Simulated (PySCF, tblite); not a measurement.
**C₂H₅BCl₅Ga: geometry, infrared bands and NMR shifts**

What infrared bands and NMR shifts should C₂H₅BCl₅Ga (`ClC(Cl)(Cl)C[BH-]1[Cl+][GaH2-][Cl+]1`) show?

Computed with tblite 0.8.0 and PySCF 2.14.0, with density-fitted response routines of our own, on a single molecule in the gas phase. Atoms count from 0, in the outputs and in this text.

## (1) The molecule as given

14 atoms, charge 0, multiplicity 1; geometry from: force field or distance geometry start.

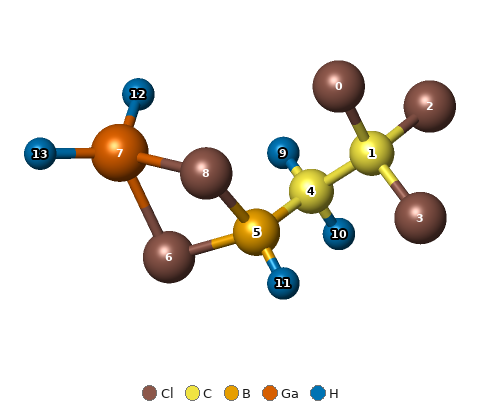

The starting geometry (chlorine brown, carbon yellow, boron amber, gallium orange, hydrogen blue), atoms numbered.

## (2) Geometry optimisation with GFN2-xTB

The job: settings as JSON, then the geometry in Å.

```
{"job": {"kind": "relax", "xc": "GFN2-xTB", "basis": "xTB"}, "charge": 0, "multiplicity": 1}
Cl    -1.222300     2.146000     0.412500
C     -1.952400     0.547500     0.192900
Cl    -3.089200     0.340200     1.569400
Cl    -2.811900     0.511800    -1.340500
C     -0.915200    -0.571000     0.199800
B      0.151400    -0.434600    -0.966700
Cl     1.694900    -1.431700    -0.762800
Ga     2.697700     0.140600     0.395400
Cl     1.201200     1.095300    -0.895600
H     -0.433200    -0.665200     1.210600
H     -1.492400    -1.510500    -0.007700
H     -0.330800    -0.651300    -2.021800
H      2.292300     0.027400     1.949000
H      4.209200     0.455100     0.043400
```

Command:

```
OMP_NUM_THREADS=1 python probes_run.py task.json out
```

The driver reads the jobs from task.json and runs them one after another.

What it wrote:

```text
step      E/eV     max force
  0    -874.06646    2.586
  1    -874.27216    1.803
  2    -874.44554    0.743
  3    -874.48035    0.461
  4    -874.50529    0.451
  5    -874.53009    0.453
  6    -874.56058    0.476
  7    -874.58481    0.377
  8    -874.60127    0.367
  9    -874.61356    0.392
 10    -874.62528    0.270
 11    -874.63380    0.220
 12    -874.63955    0.197
 13    -874.64510    0.210
 14    -874.65057    0.162
 15    -874.65467    0.129
 16    -874.65708    0.096
 17    -874.65862    0.104
 18    -874.66042    0.122
 19    -874.66292    0.133
 20    -874.66538    0.134
 21    -874.66711    0.099
 22    -874.66824    0.081
 23    -874.66929    0.104
 24    -874.67056    0.147
 25    -874.67202    0.168
 26    -874.67330    0.123
 27    -874.67414    0.064
 28    -874.67471    0.057
 29    -874.67522    0.086
 30    -874.67586    0.111
 31    -874.67661    0.098
 32    -874.67727    0.059
 33    -874.67773    0.047
 34    -874.67807    0.056
 35    -874.67841    0.068
 36    -874.67877    0.059
 37    -874.67907    0.057
 38    -874.67926    0.039
 39    -874.67940    0.034
 40    -874.67953    0.035
 41    -874.67965    0.029
 42    -874.67975    0.029
 43    -874.67983    0.026
 44    -874.67991    0.028
 45    -874.67999    0.031
 46    -874.68007    0.024
 47    -874.68012    0.022
 48    -874.68018    0.022
 49    -874.68025    0.024
 50    -874.68035    0.034
 51    -874.68050    0.038
 52    -874.68067    0.032
 53    -874.68085    0.036
 54    -874.68104    0.035
 55    -874.68129    0.045
 56    -874.68159    0.054
 57    -874.68192    0.063
 58    -874.68225    0.062
 59    -874.68259    0.048
 60    -874.68296    0.051
 61    -874.68329    0.047
 62    -874.68353    0.035
 63    -874.68371    0.038
 64    -874.68390    0.040
 65    -874.68415    0.052
 66    -874.68444    0.062
 67    -874.68469    0.046
 68    -874.68486    0.033
 69    -874.68501    0.035
 70    -874.68516    0.039
 71    -874.68533    0.045
 72    -874.68548    0.033
 73    -874.68561    0.027
 74    -874.68571    0.027
 75    -874.68583    0.036
 76    -874.68600    0.046
 77    -874.68624    0.060
 78    -874.68654    0.061
 79    -874.68683    0.044
 80    -874.68706    0.046
 81    -874.68719    0.047
 82    -874.68738    0.050
 83    -874.68752    0.031
 84    -874.68765    0.023
 85    -874.68771    0.022
 86    -874.68779    0.021
 87    -874.68785    0.021
 88    -874.68793    0.029
 89    -874.68803    0.038
 90    -874.68817    0.037
 91    -874.68831    0.029
 92    -874.68843    0.022
 93    -874.68850    0.019
 94    -874.68855    0.017
 95    -874.68860    0.016
 96    -874.68864    0.013
 97    -874.68868    0.015
 98    -874.68872    0.015
 99    -874.68875    0.018
100    -874.68879    0.013
101    -874.68883    0.013
102    -874.68887    0.015
103    -874.68893    0.022
104    -874.68903    0.032
105    -874.68922    0.036
106    -874.68951    0.044
107    -874.68982    0.045
108    -874.69004    0.043
109    -874.69024    0.041
110    -874.69050    0.043
111    -874.69095    0.056
112    -874.69167    0.086
113    -874.69249    0.086
114    -874.69337    0.087
115    -874.69390    0.111
116    -874.69443    0.054
117    -874.69468    0.048
118    -874.69498    0.031
119    -874.69507    0.024
120    -874.69518    0.022
121    -874.69525    0.020
122    -874.69532    0.021
123    -874.69538    0.018
124    -874.69543    0.012
125    -874.69546    0.008
```

Relaxation path: (not every step is listed)

```tsv
step	energy from step 0 (eV)	largest force (eV/Å)
0	0.0000	2.5856
1	-0.2057	1.8032
2	-0.3791	0.7429
3	-0.4139	0.4612
4	-0.4388	0.4506
5	-0.4636	0.4532
6	-0.4941	0.4757
7	-0.5183	0.3774
8	-0.5348	0.3669
19	-0.5965	0.1328
30	-0.6094	0.1113
41	-0.6132	0.0287
52	-0.6142	0.0315
63	-0.6173	0.0384
74	-0.6192	0.0266
85	-0.6213	0.0220
96	-0.6222	0.0132
107	-0.6234	0.0449
118	-0.6285	0.0313
120	-0.6287	0.0222
121	-0.6288	0.0197
122	-0.6289	0.0214
123	-0.6289	0.0181
124	-0.6290	0.0124
125	-0.6290	0.0081
```

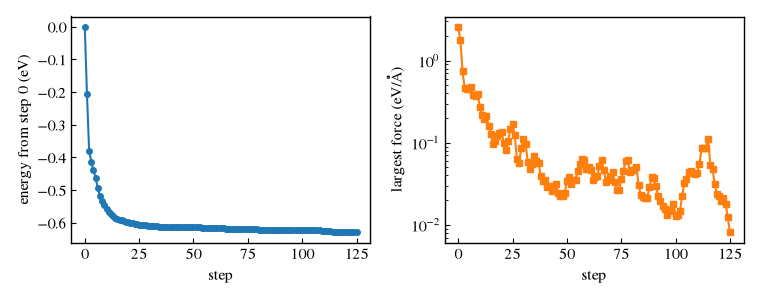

Energy and largest force along the relaxation.

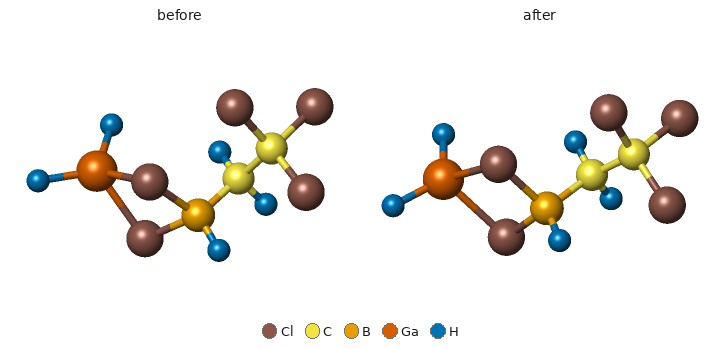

The geometry before (left) and after (right).

Distances of close pairs at the start and the end, largest changes first:

```tsv
bond	before (Å)	after (Å)	change (Å)
Cl6–Ga7	2.195	2.278	+0.083
Ga7–Cl8	2.195	2.265	+0.070
Ga7–H12	1.610	1.551	-0.058
C4–B5	1.586	1.629	+0.043
B5–Cl6	1.849	1.890	+0.041
Ga7–H13	1.583	1.550	-0.034
B5–Cl8	1.857	1.889	+0.032
C4–H10	1.122	1.094	-0.028
```

The next job starts from the end point, and lists it.

## (3) Infrared spectrum with GFN2-xTB

The job: settings as JSON, then the geometry in Å.

```
{"job": {"kind": "ir", "xc": "GFN2-xTB", "basis": "xTB"}, "charge": 0, "multiplicity": 1}
Cl    -1.760339     2.187374     0.194555
C     -2.162213     0.459496     0.093424
Cl    -3.349409     0.106356     1.381789
Cl    -2.958818     0.168852    -1.467242
C     -0.936512    -0.417276     0.255368
B      0.244880    -0.207475    -0.846471
Cl     1.506064    -1.587496    -0.568299
Ga     2.914709    -0.059210     0.364794
Cl     1.285262     1.308580    -0.413224
H     -0.552693    -0.254587     1.268947
H     -1.289147    -1.451660     0.213222
H     -0.066915    -0.169644    -1.978011
H      2.888508    -0.164662     1.912419
H      4.235943     0.080880    -0.433437
```

What it wrote:

```text
mode    cm-1     km/mol
  1      19.7      0.12
  2      24.4      0.14
  3      77.9      0.46
  4      99.7      0.42
  5     144.9      4.69
  6     166.7      1.08
  7     220.0      1.41
  8     224.9     12.20
  9     235.4     27.06
 10     250.5      7.13
 11     307.7      7.53
 12     321.8     29.70
 13     332.6      0.32
 14     346.9      3.18
 15     367.2      9.11
 16     382.2     58.56
 17     452.2     16.23
 18     518.5    226.68
 19     533.6      1.00
 20     584.3     22.37
 21     625.1      1.99
 22     679.4    423.52
 23     696.6      7.78
 24     843.6     23.49
 25     925.0     27.91
 26     972.2    116.53
 27    1038.6     38.51
 28    1063.6     69.67
 29    1176.1      1.32
 30    1274.4     77.68
 31    1446.2      8.97
 32    1706.9    206.12
 33    1714.5    362.35
 34    2618.1     34.64
 35    2931.1     10.85
 36    2966.2      1.22
```

The strongest bands and the atoms that carry them (share of the mass-weighted mode):

```tsv
cm⁻¹	km/mol	atoms
382	58.6	H13 44 %, H12 43 %
518	226.7	H12 38 %, H13 34 %, B5 14 %
679	423.5	H12 50 %, H13 49 %
972	116.5	H11 86 %
1064	69.7	C1 39 %, C4 27 %, H11 15 %
1274	77.7	H10 36 %, H9 36 %, C4 25 %
1707	206.1	H12 96 %
1714	362.4	H13 96 %
```

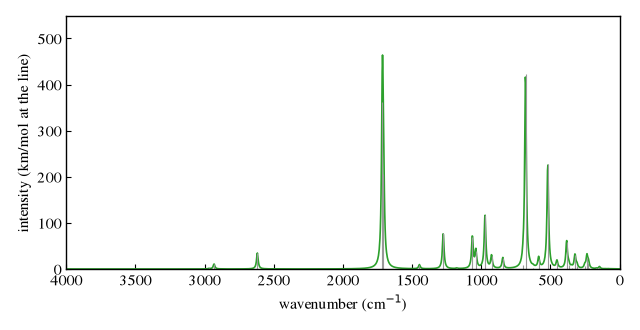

The infrared spectrum from these modes, unscaled. Lines are broadened to a width of 14 cm⁻¹ (Lorentzian).

## (4) Nuclear shieldings: PBE0/pcSseg-1

The job, as its differences from that of step 3:

```diff
@@ -1,2 +1,2 @@
-{"job": {"kind": "ir", "xc": "GFN2-xTB", "basis": "xTB"}, "charge": 0, "multiplicity": 1}
+{"job": {"kind": "nmr", "xc": "PBE0", "basis": "pcSseg-1"}, "charge": 0, "multiplicity": 1}
 Cl    -1.760339     2.187374     0.194555
```

With the program's defaults for keys left out, this is: GIAO PBE0/pcSseg-1 NMR shielding, non-relativistic, gas phase.

What it wrote:

```text
coarse grid: 66896 points
cycle   1  E = -4328.3848479641  dE =  6.647e-01  |g| = 1.123e+00  |ddm| = 3.772e+00
cycle   2  E = -4328.1846727353  dE =  2.002e-01  |g| = 1.539e+00  |ddm| = 1.686e+00
cycle   3  E = -4328.5291778839  dE = -3.445e-01  |g| = 2.240e-01  |ddm| = 1.213e+00
cycle   4  E = -4328.5392187281  dE = -1.004e-02  |g| = 9.381e-02  |ddm| = 2.896e-01
cycle   5  E = -4328.5409188469  dE = -1.700e-03  |g| = 8.850e-03  |ddm| = 8.440e-02
cycle   6  E = -4328.5409348192  dE = -1.597e-05  |g| = 2.552e-03  |ddm| = 1.218e-02
cycle   7  E = -4328.5409362296  dE = -1.410e-06  |g| = 7.287e-04  |ddm| = 3.315e-03
final grid: 132504 points
cycle   8  E = -4328.5409465452  dE = -1.690e-08  |g| = 8.387e-04  |ddm| = 2.269e-03
cycle   9  E = -4328.5409464644  dE =  8.076e-08  |g| = 1.012e-03  |ddm| = 2.064e-03
cycle  10  E = -4328.5409467245  dE = -2.601e-07  |g| = 7.564e-05  |ddm| = 1.134e-03
cycle  11  E = -4328.5409467255  dE = -1.027e-09  |g| = 1.631e-05  |ddm| = 8.366e-05
cycle  12  E = -4328.5409467256  dE = -4.820e-11  |g| = 4.657e-06  |ddm| = 1.900e-05
converged SCF energy = -4328.5409467256

GIAO shielding tensors (ppm)
atom      isotropic    diamagn.    paramagn.     s11        s22        s33       span
  0 Cl     482.058    1144.731    -662.673    148.908    389.269    907.997    759.089
  1 C       63.765     237.976    -174.211     54.237     65.257     71.801     17.564
  2 Cl     412.270    1143.774    -731.504     80.687    206.645    949.479    868.792
  3 Cl     467.117    1144.054    -676.937    132.943    331.061    937.347    804.404
  4 C      126.718     247.992    -121.274    104.842    117.184    158.127     53.285
  5 B       97.523     182.826     -85.303     88.018     97.862    106.688     18.671
  6 Cl     914.979    1148.027    -233.048    706.775    983.182   1054.979    348.204
  7 Ga    1419.745    2635.809   -1216.064   1220.011   1324.919   1714.305    494.294
  8 Cl     895.786    1147.419    -251.633    705.571    946.622   1035.165    329.595
  9 H       28.944      28.365       0.579     24.790     29.132     32.911      8.121
 10 H       29.120      28.668       0.452     24.340     30.704     32.317      7.977
 11 H       27.297      26.164       1.134     24.331     27.248     30.313      5.982
 12 H       26.083      26.820      -0.737     19.727     21.611     36.910     17.183
 13 H       26.219      26.738      -0.520     20.010     20.525     38.121     18.111
```

Wall time 2 min (1 thread of Arm Neoverse N1, shared host); peak memory 1.1 GiB.

The references, computed at this level on geometries of the same kind, shield at (ppm): 1H TMS 31.72, 13C TMS 186.9, 11B BF3·OEt2 100.1, 35Cl HCl 950. Their shielding less the atom's gives the shift. The references are single molecules in the gas phase. Atoms listed in one row are averaged.

```tsv
atoms	environment	σ (ppm)	δ (ppm)
C1	fully substituted sp3 carbon bonded to 3 Cl	63.8	123.2
C4	sp3 CH2 bonded to B	126.7	60.2
H12	hydrogen on a Ga bonded to 2 Cl, in a 4-membered ring	26.08	5.63
H13	hydrogen on a Ga bonded to 2 Cl, in a 4-membered ring	26.22	5.50
H11	hydrogen on a boron bonded to C, 2 Cl, in a 4-membered ring	27.30	4.42
H9, H10	hydrogen on an sp3 CH2 bonded to B	29.03	2.68
Cl0, Cl2, Cl3	chlorine bonded to C	454	496
Cl6, Cl8	chlorine bonded to B, Ga, in a 4-membered ring	905	44
B5	boron bonded to C, 2 Cl, H, in a 4-membered ring	97.5	2.5
Ga7	Ga bonded to 2 Cl, 2 H, in a 4-membered ring	1420	–
```

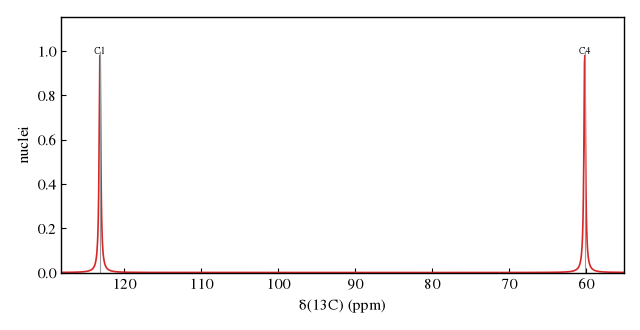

13C lines at the computed shifts, without couplings. Lines are broadened to a width of 0.25 ppm (Lorentzian).

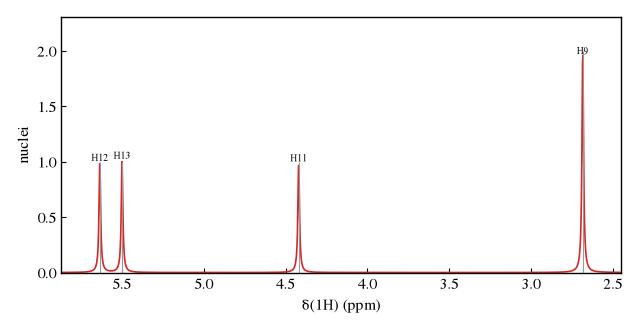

1H lines at the computed shifts, without couplings. Lines are broadened to a width of 0.01 ppm (Lorentzian).

Charges from the same density, by scheme (e):

```tsv
atoms	Mulliken	IAO	Hirshfeld	ESP fit
Cl0, Cl2, Cl3	0.03	-0.05	-0.04	0.06
C1	-0.40	0.04	0.10	-0.50
C4	-0.23	-0.40	-0.18	0.08
B5	0.18	-0.08	0.04	-0.12
Cl6, Cl8	-0.22	-0.01	0.03	-0.07
Ga7	0.54	0.48	0.35	0.64
```

ESP fit charges:

Cl0 0.09; C1 -0.50; Cl2 0.03; Cl3 0.07; C4 0.08; B5 -0.12; Cl6 -0.09; Ga7 0.64; Cl8 -0.05; H9 0.06; H10 0.13; H11 0.04; H12 -0.19; H13 -0.20

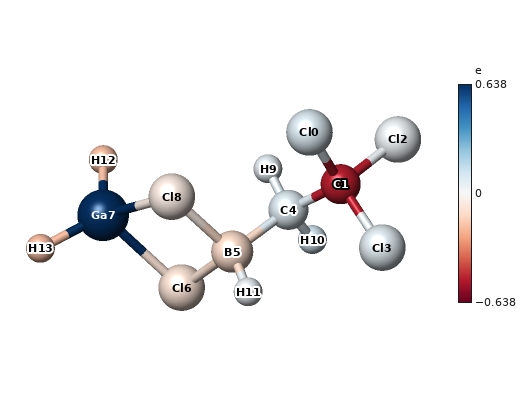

ESP fit charges, as colours on the atoms.

Mayer bond orders: Cl0–C1 1.03, C1–Cl2 1.04, C1–Cl3 1.05, C1–C4 0.92, C4–B5 0.95, B5–Cl6 0.66, Cl6–Ga7 0.49, Ga7–Cl8 0.51, Cl8–B5 0.69.

## (5) What came out

| quantity | value |
| --- | --- |
| strongest single infrared mode (GFN2-xTB) | 679 cm⁻¹, 424 km/mol |
| zero-point energy (GFN2-xTB) | 40.4 kcal/mol |
| 13C shifts against TMS (PBE0/pcSseg-1) | 123.2, 60.2 ppm |
| 1H shifts against TMS (PBE0/pcSseg-1, means over atoms taken as alike) | 5.63, 5.50, 4.42, 2.68 ppm |
| 35Cl shifts against HCl (PBE0/pcSseg-1, means over atoms taken as alike) | 496, 44 ppm |
| 11B shifts against BF3·OEt2 (PBE0/pcSseg-1) | 2.5 ppm |
| shieldings of Ga (PBE0/pcSseg-1) | Ga7 1419.7 ppm |

**Reading.** The optimisation took 125 steps and gained 0.629 eV; among the close pairs (by a distance rule), Cl6–Ga7 changed most, from 2.195 to 2.278 Å. All 36 modes are real, so the xTB geometry is a minimum. The strongest single mode, at 679 cm⁻¹, moves mainly H12 and H13. Unscaled tight-binding wavenumbers are off by several per cent, some by more. Its intensities can rank the bands wrongly. C1 stands next to heavy halogen, whose spin-orbit shielding this run leaves out, so the computed shift lies too far downfield, most of all for carbon beside Br or I. At PBE0/pcSseg-1: The widest tensor belongs to Cl0, Cl2, Cl3: span 811 ppm, with a paramagnetic part of -690 ppm. Spin-orbit coupling is left out, which matters for shieldings and couplings at and beside the heavy atoms.
